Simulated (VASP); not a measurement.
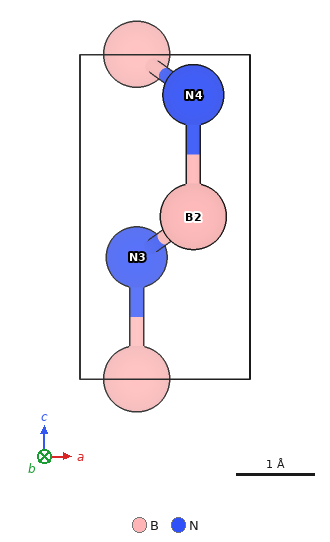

Figure 1. The input geometry (ball-and-stick view of the cell of the calculation, along the b axis; atoms are numbered from 1 in the order of the input). Near neighbours in the crystal (not all of them lie inside the picture): B has 4 N at 1.56 to 1.58 Å; N has 4 B at 1.56 to 1.58 Å.

# BN: potential calculation

System: BN (P6₃mc, 4 atoms in the cell).
Method: Kohn-Sham DFT of a periodic cell, r2SCAN, VASP PAW PBE potentials, recommended, no spin polarisation (VASP 6.6.1).

The structure was built on a prototype by a generator; it need not be a known phase.

OSZICAR:
```
N       E                     dE             d eps       ncg     rms          rms(c)
DAV:   1     0.441080191879E+02    0.44108E+02   -0.88946E+03  1824   0.133E+03
DAV:   2    -0.422841602956E+02   -0.86392E+02   -0.79895E+02  2688   0.279E+02
DAV:   3    -0.447568061602E+02   -0.24726E+01   -0.24628E+01  2424   0.475E+01
DAV:   4    -0.447707617773E+02   -0.13956E-01   -0.13947E-01  2224   0.365E+00
DAV:   5    -0.447709106076E+02   -0.14883E-03   -0.14881E-03  2352   0.358E-01    0.935E+00
DAV:   6    -0.381801753371E+02    0.65907E+01   -0.33163E+00  2288   0.155E+01    0.534E+00
DAV:   7    -0.381833880212E+02   -0.32127E-02   -0.74042E-01  2108   0.943E+00    0.250E+00
DAV:   8    -0.395071447135E+02   -0.13238E+01   -0.92983E-01  1996   0.959E+00    0.161E+00
DAV:   9    -0.380395823457E+02    0.14676E+01   -0.43548E-01  1872   0.774E+00    0.332E-01
DAV:  10    -0.382596955025E+02   -0.22011E+00   -0.77274E-02  1912   0.317E+00    0.142E-01
DAV:  11    -0.382624035021E+02   -0.27080E-02   -0.50426E-03  2200   0.918E-01    0.158E-01
DAV:  12    -0.382613761147E+02    0.10274E-02   -0.34595E-03  2136   0.593E-01    0.105E-01
DAV:  13    -0.382662963178E+02   -0.49202E-02   -0.15568E-03  1888   0.459E-01    0.475E-02
DAV:  14    -0.382665753895E+02   -0.27907E-03   -0.14739E-04  2196   0.134E-01    0.618E-03
DAV:  15    -0.382665596215E+02    0.15768E-04   -0.58478E-06  2252   0.306E-02    0.580E-03
DAV:  16    -0.382665680915E+02   -0.84699E-05   -0.16172E-07  1248   0.547E-03    0.506E-03
DAV:  17    -0.382665547374E+02    0.13354E-04   -0.24884E-06  1648   0.154E-02    0.350E-03
DAV:  18    -0.382665587090E+02   -0.39716E-05   -0.37424E-07  1032   0.617E-03    0.152E-03
DAV:  19    -0.382665582967E+02    0.41234E-06   -0.39937E-08   996   0.264E-03
   1 F= -.38266558E+02 E0= -.38266558E+02  d E =-.866664E-46
```

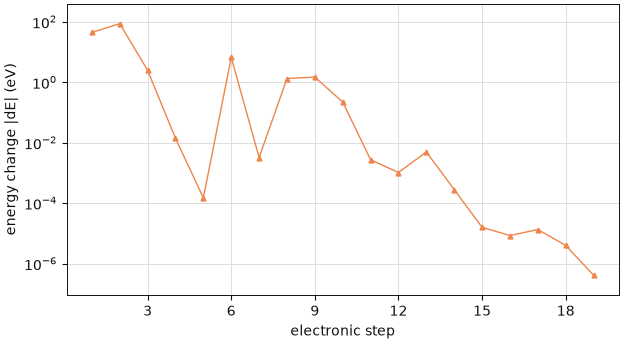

Figure 2. Convergence of the self-consistent field: energy change |dE| against the electronic step. It takes 19 electronic steps. The density is held fixed in the first few steps, and dE rises again when its update begins.

Parts of OUTCAR:
```
EDIFF = 1E-6
   ENCUT = 520
   ISIF = 2
   ISMEAR = 0
   LASPH = T
   LREAL = F
   METAGGA = R2SCAN
   NELM = 60
   PREC = Accurate

 ion  position               nearest neighbor table
   1  0.333  0.667  0.001-   4 1.56   4 1.56   4 1.56   3 1.58
   2  0.667  0.333  0.501-   3 1.56   3 1.56   3 1.56   4 1.58
   3  0.333  0.667  0.376-   2 1.56   2 1.56   2 1.56   1 1.58
   4  0.667  0.333  0.876-   1 1.56   1 1.56   1 1.56   2 1.58

  LATTYP: Found a hexagonal cell.
 ALAT       =     2.5464231776
 C/A-ratio  =     1.6539466334

  Lattice vectors:

 A1 = (   2.5464231776,   0.0000000000,   0.0000000000)
 A2 = (  -1.2732115888,   2.2052671650,   0.0000000000)
 A3 = (   0.0000000000,   0.0000000000,   4.2116480418)

Analysis of symmetry for initial positions (statically):
=====================================================================
 Subroutine PRICEL returns:
 Original cell was already a primitive cell.

 Routine SETGRP: Setting up the symmetry group for a
 hexagonal supercell.

 Subroutine GETGRP returns: Found 12 space group operations
 (whereof  6 operations were pure point group operations)
 out of a pool of 24 trial point group operations.

The static configuration has the point symmetry C_3v.
 The point group associated with its full space group is C_6v.

Analysis of symmetry for dynamics (positions and initial velocities):
=====================================================================
 Subroutine PRICEL returns:
 Original cell was already a primitive cell.

 Routine SETGRP: Setting up the symmetry group for a
 hexagonal supercell.

 Subroutine GETGRP returns: Found 12 space group operations
 (whereof  6 operations were pure point group operations)
 out of a pool of 24 trial point group operations.

The dynamic configuration has the point symmetry C_3v.
 The point group associated with its full space group is C_6v.

 Subroutine INISYM returns: Found 12 space group operations
 (whereof  6 operations are pure point group operations),
 and found     1 'primitive' translations

----------------------------------------------------------------------------------------

                                     Primitive cell

  volume of cell :      23.6507

  direct lattice vectors                    reciprocal lattice vectors
     2.546423178  0.000000000  0.000000000     0.392707704  0.226729898  0.000000000
    -1.273211589  2.205267165  0.000000000     0.000000000  0.453459797  0.000000000
     0.000000000  0.000000000  4.211648042     0.000000000  0.000000000  0.237436744

  length of vectors
     2.546423178  2.546423181  4.211648042     0.453459797  0.453459797  0.237436744

  position of ions in fractional coordinates (direct lattice)
     0.333333330  0.666666670  0.001225260
     0.666666670  0.333333330  0.501225260
     0.333333330  0.666666670  0.375774740
     0.666666670  0.333333330  0.875774740

  ion indices of the primitive-cell ions
   primitive index   ion index
                 1           1
                 2           2
                 3           3
                 4           4

----------------------------------------------------------------------------------------

 KPOINTS: k-points

Automatic generation of k-mesh.
 Grid dimensions read from file:
 generate k-points for:   12   12    6

 Generating k-lattice:

  Cartesian coordinates                     Fractional coordinates (reciprocal lattice)
     0.032725642  0.018894158  0.000000000     0.083333333  0.000000000  0.000000000
     0.000000000  0.037788316  0.000000000     0.000000000  0.083333333  0.000000000
     0.000000000  0.000000000  0.039572791     0.000000000  0.000000000  0.166666667

  Length of vectors
     0.037788316  0.037788316  0.039572791

  Shift w.r.t. Gamma in fractional coordinates (k-lattice)
     0.000000000  0.000000000  0.000000000

 Subroutine IBZKPT returns following result:
 ===========================================

 Found     76 irreducible k-points:

 Following reciprocal coordinates:
            Coordinates               Weight
  0.000000  0.000000  0.000000      1.000000
  0.083333 -0.000000  0.000000      6.000000
  0.166667 -0.000000  0.000000      6.000000
  0.250000 -0.000000  0.000000      6.000000
  0.333333  0.000000  0.000000      6.000000
  0.416667  0.000000  0.000000      6.000000
  0.500000 -0.000000  0.000000      3.000000
  0.083333  0.083333  0.000000      6.000000
  0.166667  0.083333  0.000000     12.000000
  0.250000  0.083333  0.000000     12.000000
  0.333333  0.083333  0.000000     12.000000
  0.416667  0.083333  0.000000     12.000000
  0.166667  0.166667  0.000000      6.000000
  0.250000  0.166667  0.000000     12.000000
  0.333333  0.166667  0.000000     12.000000
  0.416667  0.166667  0.000000      6.000000
  0.250000  0.250000  0.000000      6.000000
  0.333333  0.250000  0.000000     12.000000
  0.333333  0.333333  0.000000      2.000000
  0.000000  0.000000  0.166667      2.000000
  0.083333 -0.000000  0.166667     12.000000
  0.166667 -0.000000  0.166667     12.000000
  0.250000 -0.000000  0.166667     12.000000
  0.333333  0.000000  0.166667     12.000000
 [... further k-points ...]
   k-points           NKPTS =     76   k-points in BZ     NKDIM =     76   number of bands    NBANDS=     12
   number of dos      NEDOS =    301   number of ions     NIONS =      4
   total plane-waves  NPLWV =  12800
   dimension x,y,z NGX =    20 NGY =   20 NGZ =   32
   dimension x,y,z NGXF=    40 NGYF=   40 NGZF=   64
   ions per type =               2   2
   NGX,Y,Z   is equivalent  to a cutoff of  13.06, 13.06, 12.63 a.u.
   NGXF,Y,Z  is equivalent  to a cutoff of  26.11, 26.11, 25.26 a.u.
 SYSTEM =  unknown system
   PREC   = accura    normal or accurate (medium, high low for compatibility)
   ISTART =      0    job   : 0-new  1-cont  2-samecut
   ICHARG =      2    charge: 1-file 2-atom 10-const
   ISPIN  =      1    spin polarized calculation?
   LNONCOLLINEAR =      F non collinear calculations
   LSORBIT =      F    spin-orbit coupling
   LASPH  =      T    aspherical Exc in radial PAW
   ENCUT  =  520.0 eV  38.22 Ry    6.18 a.u.   4.73  4.73  7.83*2*pi/ulx,y,z
   NELM   =     60;   NELMIN=  2; NELMDL= -5     # of ELM steps
   EDIFF  = 0.1E-05   stopping-criterion for ELM
   LREAL  =      F    real-space projection
   EDIFFG = 0.1E-04   stopping-criterion for IOM
   NSW    =      0    number of steps for IOM
   IBRION =     -1    ionic relax: 0-MD 1-quasi-New 2-CG
   NFREE  =      0    steps in history (QN), initial steepest desc. (CG)
   ISIF   =      2    stress and relaxation
   ISYM   =      2    0-nonsym 1-usesym 2-fastsym
   POTIM  = 0.5000    time-step for ionic-motion
   TEBEG  =    0.0;   TEEND  =   0.0 temperature during run
   PSTRESS=    0.0 pullay stress
   NELECT =      16.0000    total number of electrons
   NUPDOWN=      -1.0000    fix difference up-down
   EMIN   =  10.00;   EMAX   =-10.00  energy-range for DOS
   EFERMI =   0.00;   METHOD = LEGACY
   ISMEAR =     0;   SIGMA  =   0.02  broadening in eV -4-tet -1-fermi 0-gaus
   EFERMI_NEDOS =   21; number of points for ismear=-14 and -15
   IALGO  =     38    algorithm
   IMIX   =      4    mixing-type and parameters
     AMIX     =   0.40;   BMIX     =  1.00
     AMIX_MAG =   1.60;   BMIX_MAG =  1.00
  volume/ion in A,a.u.               =       5.91        39.90
  Fermi-wavevector in a.u.,A,eV,Ry     =   1.437144  2.715808 28.101230  2.065382
  Thomas-Fermi vector in A             =   2.556254
   LORBIT       =      0    0 simple, 1 ext, 2 COOP (PROOUT), +10 PAW based schemes
   METAGGA = R2SCAN    functional components
   LHFCALC =     F    Hartree Fock is set to
   AEXX    =    0.0000 exact exchange contribution
   IVDW    =     0    specifies the selected vdW correction
   LEPSILON=     F    determine dielectric tensor
   LRPA    =     F    only Hartree local field effects (RPA)
 non-spin polarized calculation
 Gauss-broadening in eV      SIGMA  =   0.02
  energy-cutoff  :      520.00
  volume of cell :       23.65
 maximum number of plane-waves:       652
 NGX is ok and might be reduce to    20
   NGX =  9   NGY =  9   NGZ = 15

 number of electron      16.0000000 magnetization

 Free energy of the ion-electron system (eV)
  ---------------------------------------------------
  ext. energy  EPLUGINS =         0.00000000
  ---------------------------------------------------
  free energy    TOTEN  =       -38.26655830 eV

  energy without entropy =      -38.26655830  energy(sigma->0) =      -38.26655830

 E-fermi :   7.5874     XC(G=0): -13.6303     alpha+bet :-16.7331

 val. band max:        7.3919816874   @ k =   0.0000   0.0000   0.0000
 cond. band min:      13.1113351380   @ k =   0.3333   0.3333   0.0000
 fundamental gap:      5.7193534506
 Fermi energy:         7.5874386630

 k-point     1 :       0.0000    0.0000    0.0000
  band No.  band energies     occupation
      1     -14.0677      2.00000
      2      -9.8402      2.00000
      3      -3.9130      2.00000
      4       5.1876      2.00000
      5       5.1876      2.00000
      6       7.1197      2.00000
      7       7.3920      2.00000
      8       7.3920      2.00000
      9      16.4536      0.00000
     10      16.4536      0.00000
     11      16.6890      0.00000
     12      17.5711      0.00000

 k-point     2 :       0.0833   -0.0000    0.0000
  band No.  band energies     occupation
      1     -13.9113      2.00000
      2      -9.7210      2.00000
      3      -3.7577      2.00000
      4       4.4634      2.00000
      5       4.8940      2.00000
      6       6.7872      2.00000
      7       6.9678      2.00000
      8       7.2294      2.00000
      9      16.1967      0.00000
     10      16.7704      0.00000
     11      16.9513      0.00000
     12      18.0979      0.00000

 k-point     3 :       0.1667   -0.0000    0.0000
  band No.  band energies     occupation
      1     -13.4476      2.00000
      2      -9.3801      2.00000
      3      -3.2979      2.00000
      4       2.7268      2.00000
      5       4.2049      2.00000
      6       5.3005      2.00000
      7       6.5030      2.00000
      8       6.7831      2.00000
      9      15.7599      0.00000
     10      17.3443      0.00000
     11      17.5220      0.00000
     12      19.0474      0.00000

 k-point     4 :       0.2500   -0.0000    0.0000
  band No.  band energies     occupation
      1     -12.6957      2.00000
      2      -8.8839      2.00000
      3      -2.5560      2.00000
      4       0.6769      2.00000
      5       3.4323      2.00000
      6       3.4447      2.00000
      7       5.7295      2.00000
      8       6.2072      2.00000
      9      15.3111      0.00000
     10      17.5060      0.00000
     11      18.2481      0.00000
     12      19.1374      0.00000

 k-point     5 :       0.3333    0.0000    0.0000
  band No.  band energies     occupation
      1     -11.7023      2.00000
      2      -8.4049      2.00000
      3      -1.5893      2.00000
      4      -1.1495      2.00000
      5       1.5965      2.00000
      6       2.7813      2.00000
      7       4.6800      2.00000
      8       5.6810      2.00000
      9      14.9539      0.00000
     10      16.9312      0.00000
     11      18.6335      0.00000
     12      19.6520      0.00000

 [... the levels of 18 k-points are left out ...]

 k-point    24 :       0.3333    0.0000    0.1667
  band No.  band energies     occupation
      1     -11.5500      2.00000
      2      -8.7551      2.00000
      3      -1.7717      2.00000
      4      -0.2568      2.00000
      5       1.1388      2.00000
      6       2.9310      2.00000
      7       4.8189      2.00000
      8       5.4181      2.00000
      9      14.8462      0.00000
     10      16.3938      0.00000
     11      19.1082      0.00000
     12      19.1341      0.00000

 [... further k-points ...]

------------------------ aborting loop because EDIFF is reached ----------------------------------------

  FORCE on cell =-STRESS in cart. coord.  units (eV):
  Direction    XX          YY          ZZ          XY          YZ          ZX
  --------------------------------------------------------------------------------------
  -------------------------------------------------------------------------------------
  Total       -0.0027707     -0.0027707      0.0001822      0.0000000      0.0000000      0.0000000
  in kB       -0.1876996     -0.1876996      0.0123416      0.0000000      0.0000000      0.0000000
  external PRESSURE =      -0.1210192 kB  Pullay stress =       0.0000000 kB

 VOLUME and BASIS-vectors are now :
 -----------------------------------------------------------------------------
  energy-cutoff  :      520.00
  volume of cell :       23.65
      direct lattice vectors                 reciprocal lattice vectors
     2.546423178  0.000000000  0.000000000     0.392707704  0.226729898  0.000000000
    -1.273211589  2.205267165  0.000000000     0.000000000  0.453459797  0.000000000
     0.000000000  0.000000000  4.211648042     0.000000000  0.000000000  0.237436744

 POSITION                                       TOTAL-FORCE (eV/Angst)
 -----------------------------------------------------------------------------------
     -0.00000      1.47018      0.00516        -0.000000      0.000000     -0.004028
      1.27321      0.73509      2.11098         0.000000     -0.000000     -0.004028
     -0.00000      1.47018      1.58263        -0.000000     -0.000000      0.004028
      1.27321      0.73509      3.68845         0.000000      0.000000      0.004028
 -----------------------------------------------------------------------------------
    total drift:                               -0.000008      0.000005     -0.002548

  FREE ENERGIE OF THE ION-ELECTRON SYSTEM (eV)
  ---------------------------------------------------
  free  energy   TOTEN  =       -38.2665582967 eV

  energy  without entropy=      -38.2665582967  energy(sigma->0) =      -38.26655830
```

CONTCAR:
```
BN
   1.00000000000000
     2.5464231775999999    0.0000000000000000    0.0000000000000000
    -1.2732115888000000    2.2052671650000000    0.0000000000000000
     0.0000000000000000    0.0000000000000000    4.2116480418000002
  B               N
     2     2
Direct
     0.3333333300000021    0.6666666699999979    0.0012252600837499
     0.6666666699999979    0.3333333300000021    0.5012252600837499
     0.3333333300000021    0.6666666699999979    0.3757747399162525
     0.6666666699999979    0.3333333300000021    0.8757747399162525

  0.00000000E+00  0.00000000E+00  0.00000000E+00
  0.00000000E+00  0.00000000E+00  0.00000000E+00
  0.00000000E+00  0.00000000E+00  0.00000000E+00
  0.00000000E+00  0.00000000E+00  0.00000000E+00
```

This output came from the following input.

INCAR:
```
  ALGO = Normal
  EDIFF = 1E-6
  ENCUT = 520
  ISIF = 2
  ISMEAR = 0
  LASPH = T
  LCHARG = T
  LMIXTAU = T
  LREAL = F
  LVHAR = T
  LWAVE = F
  METAGGA = R2SCAN
  NELM = 60
  PREC = Accurate
  SIGMA = 0.02
```

KPOINTS:
```
k-points
0
Gamma
  12 12 6
```

POSCAR:
```
BN                                      
1.0
    2.5464231776      0.0000000000      0.0000000000
   -1.2732115888      2.2052671650     -0.0000000000
    0.0000000000     -0.0000000000      4.2116480418
  B               N             
     2     2
Direct
     0.3333333300000021    0.6666666699999979    0.0012252600837529
     0.6666666699999979    0.3333333300000021    0.5012252600837529
     0.3333333300000021    0.6666666699999979    0.3757747399162496
     0.6666666699999979    0.3333333300000021    0.8757747399162495
```

Launch command:
```bash
cat potpaw_PBE.64/B/POTCAR potpaw_PBE.64/N/POTCAR > POTCAR
mpirun -np 1 vasp_std > vasp.out
```

Summary:

```tsv
quantity	value
outcome	converged
space group (tolerance 0.01 Å)	P6₃mc (186)
electrons treated	16
free energy	−38.2666 eV
Fermi energy of the self-consistent step	7.587 eV
gap on the k-point mesh	5.72 eV
pressure	−0.01 GPa
largest force (length of the vector)	0.004 eV/Å
hardware	1 thread of AMD EPYC (Zen 3), 64 GiB of memory available, shared host
wall time	1.7 min
peak memory	0.11 GiB
```
